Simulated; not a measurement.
# Vibrations at Be_K in KCl (Fm-3m)

Which modes are local to Be_K in KCl (Fm-3m), and how do they shift with mass?

Calculated with an electronic-structure code; plane-wave PAW DFT, PBE; finite-displacement force constants among the atoms nearest to a defect, the others at rest; PAW set soft_1.

### 1. The structure

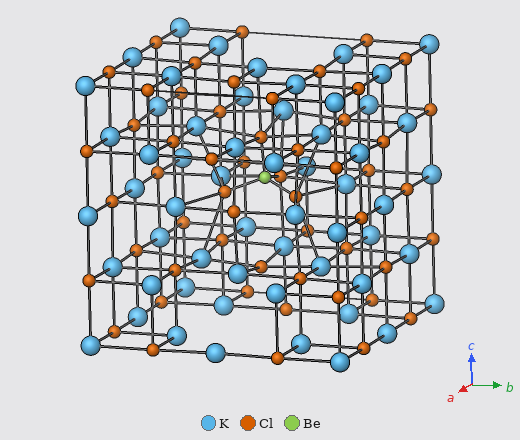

The starting structure, seen slightly off an axis (potassium blue, chlorine orange, beryllium green). Some periodic images of atoms are drawn too.

The cell holds 64 atoms: 31 K, 32 Cl and 1 Be. Cell: a = 12.757 Å, b = 12.757 Å, c = 12.757 Å, α = 90.0°, β = 90.0°, γ = 90.0°. It derives from KCl (space group Fm-3m). Nearest the centre at fractional (0.500, 0.500, 0.500): Be57 at 1.01 Å, Cl46 at 1.81 Å, Cl62 at 1.82 Å, Cl61 at 2.80 Å, Cl31 at 2.80 Å, Cl63 at 3.51 Å, Cl53 at 3.52 Å, K59 at 4.42 Å. The cell carries charge +1.

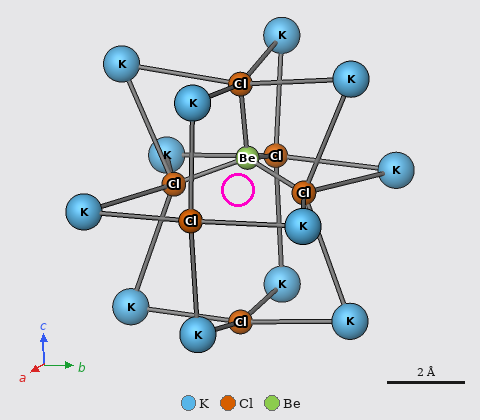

The atoms within 5 Å of the centre. A ring marks the centre wherever it is empty.

The cell's shortest repeat is 12.8 Å.

### 2. Vibrational modes, charge +1

Displacing only the atoms next to the defect is far cheaper than the whole cell and serves for modes that stay there; each atom costs up to six self-consistent solves.

The 5 atoms nearest to the defect's light atom are displaced in turn, the others stay at rest.

Input file phon.qp1/input.yaml:

```yaml
crystal:
  lattice:
    - [12.75714226, 0.0, 0.0]
    - [0.0, 12.75714226, 0.0]
    - [0.0, 0.0, 12.75714226]
  atoms:
    - { symbol: K, position: [-0.00065286756, 2.754723e-05, 0.00048773239] }
    - { symbol: K, position: [0.00147828558, 0.25083472317, 0.24964424408] }
    - { symbol: K, position: [0.25077657195, 2.824293e-05, 0.24936461882] }
    - { symbol: K, position: [0.2485704872, 0.24926977267, 0.00280593082] }
    - { symbol: Cl, position: [0.00210722291, 2.1316e-05, 0.25134816109] }
    - { symbol: Cl, position: [-0.00023149038, 0.25006353232, 7.325714e-05] }
    - { symbol: Cl, position: [0.25136011092, 2.275219e-05, 0.0009015302] }
    - { symbol: Cl, position: [0.25490158245, 0.25028512006, 0.25628153644] }
    - { symbol: K, position: [0.00103538552, 3.126613e-05, 0.49944147476] }
    - { symbol: K, position: [-0.00298304684, 0.24926963966, 0.75126526401] }
    - { symbol: K, position: [0.24697802856, 2.568502e-05, 0.75285855441] }
    - { symbol: K, position: [0.25082907433, 0.24910436233, 0.50240333202] }
    - { symbol: Cl, position: [-0.00106112074, 2.449582e-05, 0.74848133515] }
    - { symbol: Cl, position: [0.00730320994, 0.25009689485, 0.50089722612] }
    - { symbol: Cl, position: [0.26272426813, 9.31922e-06, 0.5012977766] }
    - { symbol: Cl, position: [0.25025509883, 0.25028366366, 0.74956920725] }
    - { symbol: K, position: [-0.00352073999, 0.50002645291, 0.00335358648] }
    - { symbol: K, position: [0.00147028834, 0.74921490757, 0.24964227911] }
    - { symbol: K, position: [0.26036280173, 0.50002064223, 0.24965071589] }
    - { symbol: K, position: [0.24854658923, 0.75077824856, 0.00281587975] }
    - { symbol: Cl, position: [0.00865485094, 0.50002779633, 0.25274767558] }
    - { symbol: Cl, position: [-0.00024291495, 0.74999396106, 8.816811e-05] }
    - { symbol: Cl, position: [0.24960732936, 0.50002629602, 0.00371877854] }
    - { symbol: Cl, position: [0.25490461307, 0.7497681427, 0.25629236851] }
    - { symbol: K, position: [0.0095756303, 0.49999663457, 0.50039275834] }
    - { symbol: K, position: [-0.00299105218, 0.75077830011, 0.75129316279] }
    - { symbol: K, position: [0.23391114125, 0.50001812605, 0.76594880983] }
    - { symbol: K, position: [0.2507744604, 0.75090231455, 0.50242307793] }
    - { symbol: Cl, position: [-0.00388573232, 0.50002688495, 0.75023761378] }
    - { symbol: Cl, position: [0.00728789813, 0.74993829721, 0.50090847526] }
    - { symbol: Cl, position: [0.2821659366, 0.50004704879, 0.5243310322] }
    - { symbol: Cl, position: [0.25023219604, 0.7497696927, 0.74959552746] }
    - { symbol: K, position: [0.50039997241, 2.714033e-05, -0.00120074368] }
    - { symbol: K, position: [0.50214467016, 0.26031078999, 0.24102428286] }
    - { symbol: K, position: [0.75250839766, 3.07184e-05, 0.24733705898] }
    - { symbol: K, position: [0.75019539149, 0.25083423, -0.00163836543] }
    - { symbol: Cl, position: [0.50122524418, 2.021317e-05, 0.25524045734] }
    - { symbol: Cl, position: [0.49894066224, 0.25009515887, -0.00744609339] }
    - { symbol: Cl, position: [0.74849161599, 1.901752e-05, -0.00225938225] }
    - { symbol: Cl, position: [0.74888451317, 0.24895098292, 0.25096080224] }
    - { symbol: K, position: [0.50461298279, -0.00040455675, 0.49524627728] }
    - { symbol: K, position: [0.49743433302, 0.24912984296, 0.74903243564] }
    - { symbol: K, position: [0.75047881086, 2.747543e-05, 0.74907244214] }
    - { symbol: K, position: [0.75879815212, 0.26033416475, 0.49770434086] }
    - { symbol: Cl, position: [0.49854004899, 6.28041e-06, 0.7371378875] }
    - { symbol: Cl, position: [0.49671547684, 0.35782755279, 0.50321539787] }
    - { symbol: Cl, position: [0.74461773971, 1.393189e-05, 0.49862217142] }
    - { symbol: Cl, position: [0.74356615754, 0.25027511622, 0.74494687164] }
    - { symbol: K, position: [0.49945147195, 0.49999932582, -0.00971718082] }
    - { symbol: K, position: [0.50214468922, 0.73970252661, 0.24097072705] }
    - { symbol: K, position: [0.74713960852, 0.50002357712, 0.25270445217] }
    - { symbol: K, position: [0.7502015956, 0.74921271623, -0.00162823311] }
    - { symbol: Cl, position: [0.50233301067, 0.50001310332, 0.22436835793] }
    - { symbol: Cl, position: [0.49893292443, 0.74994269974, -0.0074240999] }
    - { symbol: Cl, position: [0.74709313347, 0.50002453748, -0.00880258698] }
    - { symbol: Cl, position: [0.74886886359, 0.75111017357, 0.25097924949] }
    - { symbol: Be, position: [0.44385722139, 0.50008637646, 0.55602717953] }
    - { symbol: K, position: [0.49741718484, 0.75087466797, 0.74909713883] }
    - { symbol: K, position: [0.75013541985, 0.5000175887, 0.73946329672] }
    - { symbol: K, position: [0.75886039368, 0.73967956912, 0.49770852549] }
    - { symbol: Cl, position: [0.47548673911, 0.50003841664, 0.7177953557] }
    - { symbol: Cl, position: [0.4966682292, 0.64244660437, 0.5032562736] }
    - { symbol: Cl, position: [0.77549409183, 0.50001175528, 0.49749704022] }
    - { symbol: Cl, position: [0.74355809779, 0.74977492729, 0.74494755763] }
  host:
    repeats: [2, 2, 2]
    atoms:
      - { symbol: K, position: [0.0, 0.0, 0.0] }
      - { symbol: K, position: [0.0, 0.5, 0.5] }
      # ... 6 more atoms of the perfect host
total_charge: 1
basis:
  ecutwfc: 420
  xc_grid: 2
hamiltonian:
  xc: pbe
  pseudopotentials: { kind: paw, paw: { folder: soft_1 } }
kpoints:
  mp_grid: { grid: [1, 1, 1] }
scf:
  occupations: { method: fermi_dirac, width: 0.01 }
  max_iter: 80
output: {}
checkpoint:
  read: "../qp1.relax_smeared.run"
  write: "../phon.qp1.run"
  compress: false
  write_wavefunctions: false
  write_every: 100000
phonons:
  supercell: [1, 1, 1]
  displaced_sites: [30, 45, 56, 60, 61]
```

Command:

```
dft run input.yaml --threads 4 --pin off --max-ram 7536MiB --backend cpu --events-out ev --progress --plain --runs-dir out
```

Numbers of over 12 decimals in the logs are rounded to 6 here.

Output:

```text
[... repeated set-up lines and file paths are left out, and long positions are rounded to six places ...]
Engine: dft, aarch64-unknown-linux-gnu
Pseudopotentials: kind: paw
Pseudopotential: K, paw, valence charge 9, recommended cutoff 420 eV (normal), soft_1/K.paw
Pseudopotential: Cl, paw, valence charge 7, recommended cutoff 420 eV (normal), soft_1/Cl.paw
Pseudopotential: Be, paw, valence charge 2, recommended cutoff 420 eV (normal), soft_1/Be.paw
Functional definition: PBE
  parameter kappa = 0.804
  parameter beta = 0.066725
  exchange = pbe_x(kappa = kappa, mu = beta*pi^2/3)
  correlation = pbe_c(beta = beta)
Crystal: 64 atoms, lattice volume = 2076.157 Å³
Basis set: ecut = 420 eV, 40651 PW (Γ), exchange–correlation on 180×180×180 points (8 copies of the dense FFT grid, shifted against one another)
Bands: 316, of which v1, the nominal top of the filled ones, is band 252 counted from 1 (251 counted from 0)
Symmetry: 1 space group operations
k-points: 1
Non-local potential: K, projectors of the file, l = 0: 3, l = 1: 2, l = 2: 2
Non-local potential: Cl, projectors of the file, l = 0: 2, l = 1: 2, l = 2: 1
Non-local potential: Be, projectors of the file, l = 0: 2, l = 1: 2, l = 2: 1
PAW form: soft (Blöchl's): semilocal exchange-correlation on the pseudo side does not see the compensation charge
PAW one-centre angular grid: K, 110 points (default); XC on 64 Gauss nodes
PAW one-centre angular grid: Cl, 110 points (default); XC on 64 Gauss nodes
PAW one-centre angular grid: Be, 110 points (default); XC on 64 Gauss nodes
Initial density: read from a saved state, or passed on in memory by an earlier SCF of this step, an earlier step, the calling program or the single point that the run made first
Stability of the state it starts from, as read at its close in the unpolarized treatment: not read negative (Ritz values of 1 − χ₀K, real part plus size of imaginary part, from 1.1 to 1.9, by its mixing steps under no symmetry)
Initial wavefunctions: those read from a saved state, or passed on in memory by an earlier step or the calling program
Functional: x = pbe(κ = 0.804, μ = 0.219515), c = pbe(β = 0.066725)
iter 1 solved again at ethr=5.21e-12 eV; its pass at ethr=3.10e-3 eV (dr2=2.62e-8 eV) is discarded
SCF iter   1: F=—  HF=-82434.924983 eV  |F-HF|=—  |Δ(HF+E_count)|=         —  Δρ=8.92e-7  dr2=2.63e-8  ethr=5.21e-12  ⟨swp⟩=3.0  Hψ=881  notcnv=0
preconditioner: auto → Resta (q_TF=auto, 2.155 Å⁻¹)  ε∞=2.5  [insulator: Δε(μ)=4.596 eV  Ē_g=14.020 eV  σ=0.010 eV  W_gap=1.00  n_scr=364 (ndim 8)  ℏωp=17.1 eV  f_vac=0.117  D(μ)=0.00/eV (n_scr^D=0)  ε∞_Penn≈2.5]
SCF iter   2: F=—  HF=-82434.924983 eV  |F-HF|=—  |Δ(HF+E_count)|=   2.72e-9  Δρ=3.95e-7  dr2=6.16e-9  ethr=5.21e-12  ⟨swp⟩=2.0  Hψ=402  notcnv=0
SCF iter   3: F=—  HF=-82434.924983 eV  |F-HF|=—  |Δ(HF+E_count)|=   3.45e-9  Δρ=1.33e-7  dr2=9.49e-10  ethr=1.22e-12  ⟨swp⟩=2.0  Hψ=411  notcnv=0
SCF iter   4: F=-82434.924983 eV  HF=-82434.924983 eV  |F-HF|=4.37e-11  |Δ(HF+E_count)|=  3.06e-10  Δρ=3.94e-8  dr2=3.60e-11  ethr=1.00e-12  ⟨swp⟩=4.0  Hψ=1202  notcnv=0
SCF 1 converged in 4 iterations: F = -82434.924983 eV  dr2 = 3.60e-11
[...]
SCF 2 converged in 8 iterations: F = -82434.924975 eV  dr2 = 6.22e-13
[...]
SCF 3 converged in 10 iterations: F = -82434.924957 eV  dr2 = 2.45e-12
[...]
SCF 4 converged in 7 iterations: F = -82434.924976 eV  dr2 = 1.89e-12
[...]
SCF 5 converged in 10 iterations: F = -82434.924974 eV  dr2 = 2.42e-12
[...]
SCF 6 converged in 7 iterations: F = -82434.924981 eV  dr2 = 2.07e-12
[...]
SCF 7 converged in 10 iterations: F = -82434.924973 eV  dr2 = 2.72e-12
[...]
SCF 8 converged in 8 iterations: F = -82434.924960 eV  dr2 = 1.08e-12
[...]
SCF 9 converged in 10 iterations: F = -82434.924967 eV  dr2 = 3.34e-12
[...]
SCF 10 converged in 8 iterations: F = -82434.924957 eV  dr2 = 1.47e-12
[...]
SCF 11 converged in 10 iterations: F = -82434.924954 eV  dr2 = 2.03e-12
[...]
SCF 12 converged in 8 iterations: F = -82434.924972 eV  dr2 = 1.03e-12
[...]
SCF 13 converged in 10 iterations: F = -82434.924956 eV  dr2 = 2.23e-12
[...]
SCF 14 converged in 7 iterations: F = -82434.924974 eV  dr2 = 2.12e-12
[...]
SCF 27 converged in 10 iterations: F = -82434.924983 eV  dr2 = 2.48e-12
[...]
SCF 28 converged in 7 iterations: F = -82434.924980 eV  dr2 = 4.37e-12
[...]
SCF 29 converged in 10 iterations: F = -82434.924955 eV  dr2 = 2.39e-12
[...]
SCF 30 converged in 7 iterations: F = -82434.924984 eV  dr2 = 2.56e-12
[...]
SCF 31 converged in 10 iterations: F = -82434.924967 eV  dr2 = 2.49e-12
SCF converged after 4 iterations
Free energy (F): -82434.924983 eV
Harris-Foulkes:  -82434.924983 eV  (|F-HF|=4.37e-11)
Internal energy: -82434.924983 eV  (E = F + TS)
E sigma→0 (E₀):  -82434.924983 eV
Fermi energy:    3.080499 eV
--- Per-component energies (eV) ---
  E_band       = -4300.273998
  E_kinetic    = 12819.036842
  E_local      = -26987.910137  (includes V_loc(G=0)·N_el)
  E_nonlocal   = 1392.901840
  E_hartree    = 9189.979683
  E_xc         = -7677.082364
  E_vxc        = -8899.470331  (∫ρ·V_xc dr)
  E_paw        = -45396.648355  (= ΣΔE_a)
  E_vpaw       = -1004.794889  (= ΣTr[D̂ρ^β])
  E_aug_tail   = 0.003271  (compensation charges beyond the density's cutoff)
  E_ewald      = -25775.205763
  E_smearing   = -0.000000  (= −TS)
  E_closure    = -0.000000  (closes the sum)
  E_deformation_potential = 9.397845  (in the stress; not in F)
  Σ components = -82434.924983   (vs F -82434.924983, Δ=0.00e0)
--- Forces (eV/Å), atoms counted from 1 ---
  atom   1  K      0.00012374     0.00007976     0.00001171
  atom   2  K     -0.00023768     0.00163638     0.00131802
  [... 16 atoms left out ...]
  atom  19  K      0.00166357     0.00008152     0.00208036
  [... 11 atoms left out ...]
  atom  31  Cl     0.00360766     0.00035596     0.00159354
  [... 14 atoms left out ...]
  atom  46  Cl    -0.00328968     0.00507664     0.00336194
  [... 4 atoms left out ...]
  atom  51  K     -0.00135630    -0.00004926     0.00125413
  [... 1 atom left out ...]
  atom  53  Cl    -0.00154454     0.00003178    -0.00241790
  [... 3 atoms left out ...]
  atom  57  Be    -0.00149339     0.00064348     0.00319448
  [... 1 atom left out ...]
  atom  59  K     -0.00140035     0.00010311    -0.00142528
  [... 1 atom left out ...]
  atom  61  Cl    -0.00100019     0.00068563    -0.00682329
  atom  62  Cl    -0.00416589    -0.00741032     0.00456626
  atom  63  Cl     0.00253011     0.00006051     0.00175828
  [... 1 atom left out ...]
  max |Σ_I F_I| component: 5.07e-6 eV/Å
--- Band table (eV) ---
  k-point 0: bands = ["-27.4118", "-26.9805", "-26.9800", "-26.9789", [... 308 left out ...] "8.8648", "8.8746", "8.9559", "8.9812"]
--- Phonons: 30 displaced members + reference (amplitude 0.0025 Å, Σ member SCF iterations 260) ---
  symmetry images taken by strict's conditions (phonons.symmetry_images: auto; settled by no image being taken that strict refuses)
  force constants formed among 5 of 64 sites (Cl 30, Cl 45, Be 56, Cl 60, Cl 61); the other 59 at rest. The modes move the named sites alone.
  the frequencies, the zero-point energy and the sums are of the block with the acoustic sum rule laid on its rows. Row sums over every site: 3.1e-4 eV/Å² at the most
  transpose residual: 6.9e-5 eV/Å²
  largest component of a force at the reference: 7.4e-3 eV/Å on a named site, 5.0e-3 eV/Å on a site at rest
  frequencies among the named sites at Γ of the cell (cm⁻¹): 56.82 65.96 68.10 82.80 83.74 89.81 122.92 158.35 169.19 191.91 199.12 269.60 446.33 457.56 537.96
  unstable modes among the named sites: 0
  frequencies as built, with no sum rule (cm⁻¹): 56.81 65.96 68.09 82.79 83.74 89.80 122.92 158.35 169.18 191.91 199.11 269.60 446.33 457.55 537.95
  zero-point energy: 0.185987 eV/cell   skipped modes (ω ≤ 0): 0
  not written: the harmonic force-constant file, the file of eigenvectors (these modes' are written with the force constants), the density of states and the dispersion, which are of every site
```

Wall time 8.7 min (4 threads of Arm Neoverse V1, shared host); peak memory 2.3 GiB.

The column dr2 measures how far the density is from self-consistency, as an energy; F and HF (Harris–Foulkes) agree once it is small.

Frequencies (cm⁻¹): 57, 66, 68, 83, 84, 90, 123, 158, 169, 192, 199, 270, 446, 458, 538.

The highest modes, neighbours within 0.3 cm⁻¹ together, with the atoms that hold the largest share of the mass-weighted motion:

```
mode (cm⁻¹)  modes   mostly on  share
        538      1        Be57   0.91
        458      1        Be57   0.91
        446      1        Be57   0.92
        270      1  4 Cl atoms   1.00
        199      1  4 Cl atoms   0.97
        192      1  4 Cl atoms   0.98
        169      1  4 Cl atoms   0.98
        158      1  4 Cl atoms   1.00
        123      1  4 Cl atoms   1.00
         90      1  2 Cl atoms   0.94
         84      1  4 Cl atoms   0.98
         83      1  4 Cl atoms   1.00
```

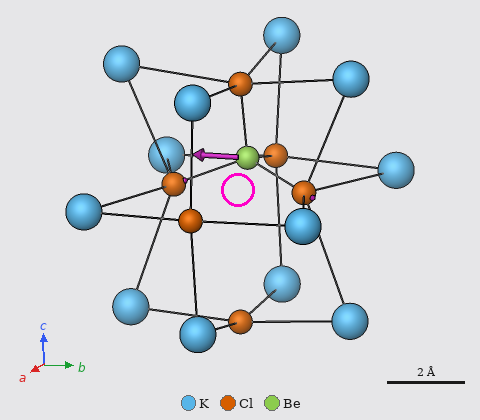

Displacements in the mode at 538 cm⁻¹; arrows are exaggerated. A ring marks the centre wherever it is empty.

The same force constants with one atom's mass changed (harmonic; one of equivalent atoms and modes; a selection: the three modes with most weight on each atom were tried, and rows pass where the shift fits the atom's share).

```
atom  mass (u)  new mass (u)  mode (cm⁻¹)  with the new mass (cm⁻¹)  old over new
Cl31    35.450        36.966          192                       190         1.007
Cl31    35.450        36.966          158                       157         1.007
Cl31    35.450        36.966           90                        89         1.010
Cl46    35.450        36.966           83                        82         1.007
Cl46    35.450        36.966           66                        65         1.011
Cl46    35.450        36.966           57                        56         1.007
```

### 3. Summary of results

| Quantity | Value |
| --- | --- |
| atoms displaced | 5 |
| highest modes | 538, 458, 446, 270 cm⁻¹ |
| highest mode lies on | Be57, share 0.91 |

The highest mode among the displaced atoms lies at 538 cm⁻¹, with a share of 0.91 on Be57. More than 3 % above the host's highest zone-centre mode (197 cm⁻¹, from a linear-response run of the host's unit cell, which may be at another functional or a lower cutoff, so it is good to some per cent) lie 538 cm⁻¹ (Be57), 458 cm⁻¹ (Be57), 446 cm⁻¹ (Be57), 270 cm⁻¹ (4 Cl atoms). A mode above the host's spectrum can't spread into the crystal, and holding atoms can only lower the highest mode, so that one is local unless the host has higher modes off the zone centre. In the relaxed cell the nearest neighbours of Be57 are Cl46 at 2.05 Å, Cl62 at 2.05 Å and Cl31 at 2.10 Å. Limits: harmonic modes at zero temperature, the far atoms held, one cell of 64 atoms sampled at the zone centre, and PBE's own bond lengths, which move frequencies by a few per cent.

[Logs are printed without paths, hosts, clocks, repeated set-up lines and the standing remarks that a program may print on its own settings, such as how far it seeks lower states.]

[Hosts, paths, dates, database ids (printed as entryN), source tags and the programs' standing remarks are cut or masked in the printed files.]

[For some hosts the program warned that the k-mesh of the response run may be too coarse for force constants and the static dielectric constant; such warnings are not shown here.]
